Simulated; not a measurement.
Run report: AlH3BrCl, molecular dynamics (part 1 of 3)

AlH3BrCl, computed with RKS PBE-D4/def2-SVP.

It belongs to a series of runs on one base structure; here: dynamics from the highest image of the converged band. Figures and captions count atoms from 1; the log counts them from 0 in places.

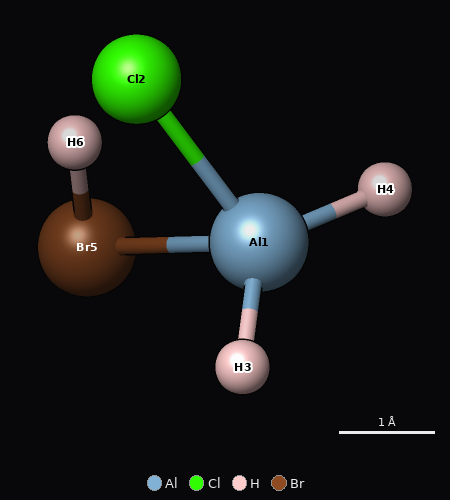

**Figure 1.** The starting structure (ball-and-stick view, seen at a tilt; atoms are numbered from 1 in the order of the input). Sticks mark near contacts.

## The input
```yaml
crystal:
  periodic: [false, false, false]
  atoms:
    - { symbol: Al, position_ang: [0.013039, -0.223213, 0.052863] }
    - { symbol: Cl, position_ang: [0.007354, 0.190771, 2.313888] }
    - { symbol: H, position_ang: [1.429581, 0.107849, -0.583567] }
    - { symbol: H, position_ang: [-1.425329, 0.022161, -0.573593] }
    - { symbol: Br, position_ang: [0.092559, -2.65488, 0.83744] }
    - { symbol: H, position_ang: [0.060395, -1.470589, 1.969768] }
basis:
  gaussian: { orbitals: def2-SVP }
hamiltonian:
  xc: pbe
  dispersion: d4
md:
  timestep: 0.5
  n_steps: 200
  ensemble: nve
  temperature: 300.0
  initial_velocities: maxwell_boltzmann
  seed: 6466
```

Machine: 1 thread of Arm Neoverse V1, 24 GiB of memory available, shared host.

Run as:
```bash
dft run input.yaml --threads 1 --pin off --max-ram 2048MiB --backend cpu --events-out ev --progress --plain --runs-dir out
```

## The program's output
```
Engine: dft, aarch64-unknown-linux-gnu
Functional definition: PBE
  parameter kappa = 0.804
  parameter beta = 0.06672455060314922
  exchange = pbe_x(kappa = kappa, mu = beta*pi^2/3)
  correlation = pbe_c(beta = beta)
907 factors; their error is unknown
mean field evaluation 1: about -89181.4231 eV, gradient 1.6e1 eV
mean field evaluation 2: about -89181.8504 eV, gradient 1.2e1 eV
mean field evaluation 4: about -89182.3141 eV, gradient 5.2e-1 eV
mean field evaluation 8: about -89182.2337 eV, gradient 8.7e-2 eV
mean field evaluation 16: about -89182.2337 eV, gradient 2.6e-5 eV
mean field -89182.23371844 eV, -3277.3866392636 hartree, gradient 2.6e-5 eV, S^2 0.000000; 0 other end points of the search recorded, 0 dependent functions left out
the calculation of the forces begins
reference -89182.23375364 eV, -3277.3866405572 hartree; 34, 34 occupied and 49, 49 virtual orbitals, 907 factors
md step     0: t =     0.00 fs  T =   300.0 K  F+E_penalty+E_count = -89182.37459438 eV  E_kin = 0.155112 eV  conserved = -89182.21948238 eV  (24 SCF iters)
these checks for a lower state are left out or cut short: starts, cluster_reference, orbital_swaps, neighbouring_geometries, increment
907 factors; their error is unknown
mean field -89182.23269485 eV, -3277.3866016471 hartree, gradient 1.5e-5 eV, S^2 0.000000; 0 other end points of the search recorded, 0 dependent functions left out
the calculation of the forces begins
reference -89182.23273007 eV, -3277.3866029415 hartree; 34, 34 occupied and 49, 49 virtual orbitals, 907 factors
md step     1: t =     0.50 fs  T =   297.9 K  F+E_penalty+E_count = -89182.37348891 eV  E_kin = 0.154019 eV  conserved = -89182.21946998 eV  (27 SCF iters)
[... from here on the SCF iterations and repeated set-up lines of each step are left out, up to the last step ...]
md step     2: t =     1.00 fs  T =   291.5 K  F+E_penalty+E_count = -89182.37018551 eV  E_kin = 0.150736 eV  conserved = -89182.21944923 eV  (27 SCF iters)
md step     3: t =     1.50 fs  T =   281.5 K  F+E_penalty+E_count = -89182.36498641 eV  E_kin = 0.145564 eV  conserved = -89182.21942259 eV  (27 SCF iters)
md step     4: t =     2.00 fs  T =   268.6 K  F+E_penalty+E_count = -89182.35829172 eV  E_kin = 0.138899 eV  conserved = -89182.21939268 eV  (27 SCF iters)
md step     5: t =     2.50 fs  T =   253.7 K  F+E_penalty+E_count = -89182.35055763 eV  E_kin = 0.131196 eV  conserved = -89182.21936192 eV  (27 SCF iters)
md step     6: t =     3.00 fs  T =   237.7 K  F+E_penalty+E_count = -89182.34225596 eV  E_kin = 0.122923 eV  conserved = -89182.21933285 eV  (27 SCF iters)
md step     7: t =     3.50 fs  T =   221.5 K  F+E_penalty+E_count = -89182.33383625 eV  E_kin = 0.114529 eV  conserved = -89182.21930736 eV  (27 SCF iters)
md step     8: t =     4.00 fs  T =   205.8 K  F+E_penalty+E_count = -89182.32569444 eV  E_kin = 0.106408 eV  conserved = -89182.21928692 eV  (27 SCF iters)
md step     9: t =     4.50 fs  T =   191.2 K  F+E_penalty+E_count = -89182.31814802 eV  E_kin = 0.098875 eV  conserved = -89182.21927260 eV  (27 SCF iters)
md step    10: t =     5.00 fs  T =   178.2 K  F+E_penalty+E_count = -89182.31141811 eV  E_kin = 0.092153 eV  conserved = -89182.21926483 eV  (27 SCF iters)
md step    11: t =     5.50 fs  T =   167.0 K  F+E_penalty+E_count = -89182.30561976 eV  E_kin = 0.086356 eV  conserved = -89182.21926415 eV  (27 SCF iters)
md step    12: t =     6.00 fs  T =   157.6 K  F+E_penalty+E_count = -89182.30075848 eV  E_kin = 0.081488 eV  conserved = -89182.21927005 eV  (27 SCF iters)
md step    13: t =     6.50 fs  T =   149.8 K  F+E_penalty+E_count = -89182.29673616 eV  E_kin = 0.077455 eV  conserved = -89182.21928140 eV  (27 SCF iters)
md step    14: t =     7.00 fs  T =   143.3 K  F+E_penalty+E_count = -89182.29336631 eV  E_kin = 0.074069 eV  conserved = -89182.21929745 eV  (27 SCF iters)
md step    15: t =     7.50 fs  T =   137.5 K  F+E_penalty+E_count = -89182.29039460 eV  E_kin = 0.071079 eV  conserved = -89182.21931595 eV  (27 SCF iters)
md step    16: t =     8.00 fs  T =   131.9 K  F+E_penalty+E_count = -89182.28753079 eV  E_kin = 0.068196 eV  conserved = -89182.21933463 eV  (27 SCF iters)
md step    17: t =     8.50 fs  T =   126.0 K  F+E_penalty+E_count = -89182.28448536 eV  E_kin = 0.065134 eV  conserved = -89182.21935094 eV  (25 SCF iters)
md step    18: t =     9.00 fs  T =   119.2 K  F+E_penalty+E_count = -89182.28101030 eV  E_kin = 0.061648 eV  conserved = -89182.21936226 eV  (27 SCF iters)
md step    19: t =     9.50 fs  T =   111.4 K  F+E_penalty+E_count = -89182.27693952 eV  E_kin = 0.057573 eV  conserved = -89182.21936644 eV  (27 SCF iters)
md step    20: t =    10.00 fs  T =   102.2 K  F+E_penalty+E_count = -89182.27222250 eV  E_kin = 0.052861 eV  conserved = -89182.21936176 eV  (27 SCF iters)
md step    21: t =    10.50 fs  T =    92.1 K  F+E_penalty+E_count = -89182.26694676 eV  E_kin = 0.047599 eV  conserved = -89182.21934825 eV  (27 SCF iters)
md step    22: t =    11.00 fs  T =    81.3 K  F+E_penalty+E_count = -89182.26133990 eV  E_kin = 0.042013 eV  conserved = -89182.21932701 eV  (28 SCF iters)
md step    23: t =    11.50 fs  T =    70.5 K  F+E_penalty+E_count = -89182.25575081 eV  E_kin = 0.036450 eV  conserved = -89182.21930084 eV  (28 SCF iters)
md step    24: t =    12.00 fs  T =    60.6 K  F+E_penalty+E_count = -89182.25060688 eV  E_kin = 0.031334 eV  conserved = -89182.21927298 eV  (28 SCF iters)
md step    25: t =    12.50 fs  T =    52.4 K  F+E_penalty+E_count = -89182.24635602 eV  E_kin = 0.027108 eV  conserved = -89182.21924800 eV  (28 SCF iters)
md step    26: t =    13.00 fs  T =    46.7 K  F+E_penalty+E_count = -89182.24339762 eV  E_kin = 0.024168 eV  conserved = -89182.21923003 eV  (28 SCF iters)
md step    27: t =    13.50 fs  T =    44.1 K  F+E_penalty+E_count = -89182.24201877 eV  E_kin = 0.022797 eV  conserved = -89182.21922208 eV  (28 SCF iters)
md step    28: t =    14.00 fs  T =    44.7 K  F+E_penalty+E_count = -89182.24234673 eV  E_kin = 0.023121 eV  conserved = -89182.21922558 eV  (21 SCF iters)
md step    29: t =    14.50 fs  T =    48.5 K  F+E_penalty+E_count = -89182.24432714 eV  E_kin = 0.025087 eV  conserved = -89182.21923997 eV  (22 SCF iters)
md step    30: t =    15.00 fs  T =    55.1 K  F+E_penalty+E_count = -89182.24773226 eV  E_kin = 0.028469 eV  conserved = -89182.21926301 eV  (22 SCF iters)
md step    31: t =    15.50 fs  T =    63.6 K  F+E_penalty+E_count = -89182.25219632 eV  E_kin = 0.032905 eV  conserved = -89182.21929087 eV  (21 SCF iters)
md step    32: t =    16.00 fs  T =    73.4 K  F+E_penalty+E_count = -89182.25727198 eV  E_kin = 0.037952 eV  conserved = -89182.21931999 eV  (28 SCF iters)
md step    33: t =    16.50 fs  T =    83.4 K  F+E_penalty+E_count = -89182.26249306 eV  E_kin = 0.043147 eV  conserved = -89182.21934625 eV  (28 SCF iters)
md step    34: t =    17.00 fs  T =    93.0 K  F+E_penalty+E_count = -89182.26743724 eV  E_kin = 0.048071 eV  conserved = -89182.21936635 eV  (28 SCF iters)
md step    35: t =    17.50 fs  T =   101.3 K  F+E_penalty+E_count = -89182.27177639 eV  E_kin = 0.052398 eV  conserved = -89182.21937834 eV  (28 SCF iters)
md step    36: t =    18.00 fs  T =   108.2 K  F+E_penalty+E_count = -89182.27530860 eV  E_kin = 0.055927 eV  conserved = -89182.21938156 eV  (25 SCF iters)
md step    37: t =    18.50 fs  T =   113.3 K  F+E_penalty+E_count = -89182.27797029 eV  E_kin = 0.058594 eV  conserved = -89182.21937650 eV  (27 SCF iters)
md step    38: t =    19.00 fs  T =   116.9 K  F+E_penalty+E_count = -89182.27982937 eV  E_kin = 0.060465 eV  conserved = -89182.21936463 eV  (27 SCF iters)
md step    39: t =    19.50 fs  T =   119.4 K  F+E_penalty+E_count = -89182.28106263 eV  E_kin = 0.061715 eV  conserved = -89182.21934810 eV  (27 SCF iters)
md step    40: t =    20.00 fs  T =   121.1 K  F+E_penalty+E_count = -89182.28192237 eV  E_kin = 0.062593 eV  conserved = -89182.21932938 eV  (27 SCF iters)
md step    41: t =    20.50 fs  T =   122.6 K  F+E_penalty+E_count = -89182.28269768 eV  E_kin = 0.063387 eV  conserved = -89182.21931117 eV  (27 SCF iters)
md step    42: t =    21.00 fs  T =   124.5 K  F+E_penalty+E_count = -89182.28367406 eV  E_kin = 0.064379 eV  conserved = -89182.21929538 eV  (27 SCF iters)
md step    43: t =    21.50 fs  T =   127.3 K  F+E_penalty+E_count = -89182.28509825 eV  E_kin = 0.065814 eV  conserved = -89182.21928407 eV  (27 SCF iters)
md step    44: t =    22.00 fs  T =   131.3 K  F+E_penalty+E_count = -89182.28714740 eV  E_kin = 0.067869 eV  conserved = -89182.21927880 eV  (27 SCF iters)
md step    45: t =    22.50 fs  T =   136.6 K  F+E_penalty+E_count = -89182.28990663 eV  E_kin = 0.070627 eV  conserved = -89182.21928003 eV  (27 SCF iters)
md step    46: t =    23.00 fs  T =   143.3 K  F+E_penalty+E_count = -89182.29335773 eV  E_kin = 0.074069 eV  conserved = -89182.21928849 eV  (27 SCF iters)
md step    47: t =    23.50 fs  T =   151.0 K  F+E_penalty+E_count = -89182.29737429 eV  E_kin = 0.078072 eV  conserved = -89182.21930272 eV  (27 SCF iters)
md step    48: t =    24.00 fs  T =   159.4 K  F+E_penalty+E_count = -89182.30173282 eV  E_kin = 0.082410 eV  conserved = -89182.21932263 eV  (27 SCF iters)
md step    49: t =    24.50 fs  T =   167.8 K  F+E_penalty+E_count = -89182.30612716 eV  E_kin = 0.086781 eV  conserved = -89182.21934620 eV  (27 SCF iters)
md step    50: t =    25.00 fs  T =   175.7 K  F+E_penalty+E_count = -89182.31019746 eV  E_kin = 0.090826 eV  conserved = -89182.21937131 eV  (27 SCF iters)
md step    51: t =    25.50 fs  T =   182.1 K  F+E_penalty+E_count = -89182.31356510 eV  E_kin = 0.094170 eV  conserved = -89182.21939521 eV  (27 SCF iters)
md step    52: t =    26.00 fs  T =   186.6 K  F+E_penalty+E_count = -89182.31587492 eV  E_kin = 0.096460 eV  conserved = -89182.21941536 eV  (27 SCF iters)
md step    53: t =    26.50 fs  T =   188.4 K  F+E_penalty+E_count = -89182.31683838 eV  E_kin = 0.097410 eV  conserved = -89182.21942865 eV  (27 SCF iters)
md step    54: t =    27.00 fs  T =   187.3 K  F+E_penalty+E_count = -89182.31627690 eV  E_kin = 0.096844 eV  conserved = -89182.21943331 eV  (27 SCF iters)
md step    55: t =    27.50 fs  T =   183.2 K  F+E_penalty+E_count = -89182.31415365 eV  E_kin = 0.094726 eV  conserved = -89182.21942762 eV  (25 SCF iters)
md step    56: t =    28.00 fs  T =   176.4 K  F+E_penalty+E_count = -89182.31059348 eV  E_kin = 0.091182 eV  conserved = -89182.21941189 eV  (27 SCF iters)
md step    57: t =    28.50 fs  T =   167.3 K  F+E_penalty+E_count = -89182.30587924 eV  E_kin = 0.086491 eV  conserved = -89182.21938775 eV  (27 SCF iters)
md step    58: t =    29.00 fs  T =   156.8 K  F+E_penalty+E_count = -89182.30042507 eV  E_kin = 0.081067 eV  conserved = -89182.21935790 eV  (27 SCF iters)
md step    59: t =    29.50 fs  T =   145.8 K  F+E_penalty+E_count = -89182.29472803 eV  E_kin = 0.075401 eV  conserved = -89182.21932670 eV  (27 SCF iters)
md step    60: t =    30.00 fs  T =   135.4 K  F+E_penalty+E_count = -89182.28930159 eV  E_kin = 0.070003 eV  conserved = -89182.21929869 eV  (27 SCF iters)
md step    61: t =    30.50 fs  T =   126.3 K  F+E_penalty+E_count = -89182.28460508 eV  E_kin = 0.065327 eV  conserved = -89182.21927781 eV  (27 SCF iters)
md step    62: t =    31.00 fs  T =   119.4 K  F+E_penalty+E_count = -89182.28098171 eV  E_kin = 0.061715 eV  conserved = -89182.21926669 eV  (27 SCF iters)
md step    63: t =    31.50 fs  T =   114.8 K  F+E_penalty+E_count = -89182.27861798 eV  E_kin = 0.059352 eV  conserved = -89182.21926602 eV  (27 SCF iters)
md step    64: t =    32.00 fs  T =   112.7 K  F+E_penalty+E_count = -89182.27753292 eV  E_kin = 0.058258 eV  conserved = -89182.21927455 eV  (27 SCF iters)
md step    65: t =    32.50 fs  T =   112.8 K  F+E_penalty+E_count = -89182.27759772 eV  E_kin = 0.058308 eV  conserved = -89182.21928943 eV  (27 SCF iters)
md step    66: t =    33.00 fs  T =   114.6 K  F+E_penalty+E_count = -89182.27857977 eV  E_kin = 0.059273 eV  conserved = -89182.21930710 eV  (27 SCF iters)
md step    67: t =    33.50 fs  T =   117.7 K  F+E_penalty+E_count = -89182.28019899 eV  E_kin = 0.060875 eV  conserved = -89182.21932374 eV  (28 SCF iters)
md step    68: t =    34.00 fs  T =   121.6 K  F+E_penalty+E_count = -89182.28218505 eV  E_kin = 0.062848 eV  conserved = -89182.21933695 eV  (28 SCF iters)
md step    69: t =    34.50 fs  T =   125.7 K  F+E_penalty+E_count = -89182.28432138 eV  E_kin = 0.064976 eV  conserved = -89182.21934497 eV  (28 SCF iters)
md step    70: t =    35.00 fs  T =   129.8 K  F+E_penalty+E_count = -89182.28647322 eV  E_kin = 0.067126 eV  conserved = -89182.21934731 eV  (28 SCF iters)
md step    71: t =    35.50 fs  T =   133.9 K  F+E_penalty+E_count = -89182.28859578 eV  E_kin = 0.069251 eV  conserved = -89182.21934458 eV  (27 SCF iters)
md step    72: t =    36.00 fs  T =   138.1 K  F+E_penalty+E_count = -89182.29072568 eV  E_kin = 0.071388 eV  conserved = -89182.21933813 eV  (27 SCF iters)
md step    73: t =    36.50 fs  T =   142.4 K  F+E_penalty+E_count = -89182.29296060 eV  E_kin = 0.073631 eV  conserved = -89182.21932964 eV  (28 SCF iters)
md step    74: t =    37.00 fs  T =   147.2 K  F+E_penalty+E_count = -89182.29543270 eV  E_kin = 0.076112 eV  conserved = -89182.21932085 eV  (25 SCF iters)
md step    75: t =    37.50 fs  T =   152.7 K  F+E_penalty+E_count = -89182.29828057 eV  E_kin = 0.078967 eV  conserved = -89182.21931338 eV  (28 SCF iters)
md step    76: t =    38.00 fs  T =   159.2 K  F+E_penalty+E_count = -89182.30162318 eV  E_kin = 0.082315 eV  conserved = -89182.21930847 eV  (28 SCF iters)
md step    77: t =    38.50 fs  T =   166.8 K  F+E_penalty+E_count = -89182.30553824 eV  E_kin = 0.086231 eV  conserved = -89182.21930716 eV  (27 SCF iters)
md step    78: t =    39.00 fs  T =   175.5 K  F+E_penalty+E_count = -89182.31004551 eV  E_kin = 0.090735 eV  conserved = -89182.21931006 eV  (27 SCF iters)
md step    79: t =    39.50 fs  T =   185.2 K  F+E_penalty+E_count = -89182.31509621 eV  E_kin = 0.095778 eV  conserved = -89182.21931785 eV  (27 SCF iters)
md step    80: t =    40.00 fs  T =   195.8 K  F+E_penalty+E_count = -89182.32056605 eV  E_kin = 0.101236 eV  conserved = -89182.21932983 eV  (27 SCF iters)
md step    81: t =    40.50 fs  T =   206.8 K  F+E_penalty+E_count = -89182.32625724 eV  E_kin = 0.106911 eV  conserved = -89182.21934592 eV  (27 SCF iters)
md step    82: t =    41.00 fs  T =   217.7 K  F+E_penalty+E_count = -89182.33190315 eV  E_kin = 0.112538 eV  conserved = -89182.21936558 eV  (27 SCF iters)
md step    83: t =    41.50 fs  T =   227.8 K  F+E_penalty+E_count = -89182.33717984 eV  E_kin = 0.117792 eV  conserved = -89182.21938762 eV  (27 SCF iters)
md step    84: t =    42.00 fs  T =   236.6 K  F+E_penalty+E_count = -89182.34172477 eV  E_kin = 0.122314 eV  conserved = -89182.21941057 eV  (27 SCF iters)
md step    85: t =    42.50 fs  T =   243.2 K  F+E_penalty+E_count = -89182.34516141 eV  E_kin = 0.125729 eV  conserved = -89182.21943256 eV  (27 SCF iters)
md step    86: t =    43.00 fs  T =   246.9 K  F+E_penalty+E_count = -89182.34713037 eV  E_kin = 0.127679 eV  conserved = -89182.21945151 eV  (27 SCF iters)
md step    87: t =    43.50 fs  T =   247.3 K  F+E_penalty+E_count = -89182.34732443 eV  E_kin = 0.127860 eV  conserved = -89182.21946471 eV  (27 SCF iters)
md step    88: t =    44.00 fs  T =   243.8 K  F+E_penalty+E_count = -89182.34552721 eV  E_kin = 0.126057 eV  conserved = -89182.21947027 eV  (27 SCF iters)
md step    89: t =    44.50 fs  T =   236.3 K  F+E_penalty+E_count = -89182.34164709 eV  E_kin = 0.122181 eV  conserved = -89182.21946632 eV  (28 SCF iters)
md step    90: t =    45.00 fs  T =   224.9 K  F+E_penalty+E_count = -89182.33574486 eV  E_kin = 0.116293 eV  conserved = -89182.21945201 eV  (28 SCF iters)
md step    91: t =    45.50 fs  T =   210.1 K  F+E_penalty+E_count = -89182.32804627 eV  E_kin = 0.108619 eV  conserved = -89182.21942761 eV  (28 SCF iters)
md step    92: t =    46.00 fs  T =   192.5 K  F+E_penalty+E_count = -89182.31893567 eV  E_kin = 0.099541 eV  conserved = -89182.21939510 eV  (28 SCF iters)
md step    93: t =    46.50 fs  T =   173.2 K  F+E_penalty+E_count = -89182.30892656 eV  E_kin = 0.089569 eV  conserved = -89182.21935783 eV  (25 SCF iters)
md step    94: t =    47.00 fs  T =   153.4 K  F+E_penalty+E_count = -89182.29861019 eV  E_kin = 0.079291 eV  conserved = -89182.21931942 eV  (28 SCF iters)
md step    95: t =    47.50 fs  T =   134.0 K  F+E_penalty+E_count = -89182.28859143 eV  E_kin = 0.069307 eV  conserved = -89182.21928476 eV  (28 SCF iters)
md step    96: t =    48.00 fs  T =   116.4 K  F+E_penalty+E_count = -89182.27941668 eV  E_kin = 0.060159 eV  conserved = -89182.21925781 eV  (28 SCF iters)
md step    97: t =    48.50 fs  T =   101.1 K  F+E_penalty+E_count = -89182.27151174 eV  E_kin = 0.052270 eV  conserved = -89182.21924134 eV  (28 SCF iters)
md step    98: t =    49.00 fs  T =    88.8 K  F+E_penalty+E_count = -89182.26513917 eV  E_kin = 0.045903 eV  conserved = -89182.21923607 eV  (28 SCF iters)
md step    99: t =    49.50 fs  T =    79.6 K  F+E_penalty+E_count = -89182.26038467 eV  E_kin = 0.041144 eV  conserved = -89182.21924090 eV  (28 SCF iters)
md step   100: t =    50.00 fs  T =    73.3 K  F+E_penalty+E_count = -89182.25717315 eV  E_kin = 0.037920 eV  conserved = -89182.21925338 eV  (28 SCF iters)
md step   101: t =    50.50 fs  T =    69.7 K  F+E_penalty+E_count = -89182.25530883 eV  E_kin = 0.036039 eV  conserved = -89182.21926983 eV  (28 SCF iters)
md step   102: t =    51.00 fs  T =    68.2 K  F+E_penalty+E_count = -89182.25453044 eV  E_kin = 0.035244 eV  conserved = -89182.21928639 eV  (28 SCF iters)
md step   103: t =    51.50 fs  T =    68.2 K  F+E_penalty+E_count = -89182.25456926 eV  E_kin = 0.035269 eV  conserved = -89182.21930069 eV  (28 SCF iters)
md step   104: t =    52.00 fs  T =    69.4 K  F+E_penalty+E_count = -89182.25519522 eV  E_kin = 0.035885 eV  conserved = -89182.21931004 eV  (28 SCF iters)
md step   105: t =    52.50 fs  T =    71.4 K  F+E_penalty+E_count = -89182.25625172 eV  E_kin = 0.036938 eV  conserved = -89182.21931385 eV  (28 SCF iters)
md step   106: t =    53.00 fs  T =    74.2 K  F+E_penalty+E_count = -89182.25766828 eV  E_kin = 0.038356 eV  conserved = -89182.21931242 eV  (28 SCF iters)
md step   107: t =    53.50 fs  T =    77.7 K  F+E_penalty+E_count = -89182.25945751 eV  E_kin = 0.040151 eV  conserved = -89182.21930689 eV  (28 SCF iters)
```

Timing: the PBE-D4/def2-SVP dynamics run behind this (6 atoms in its input) took 8.7 min (wall time) on one thread of Arm Neoverse V1. The machine was shared, and the program was a development build.
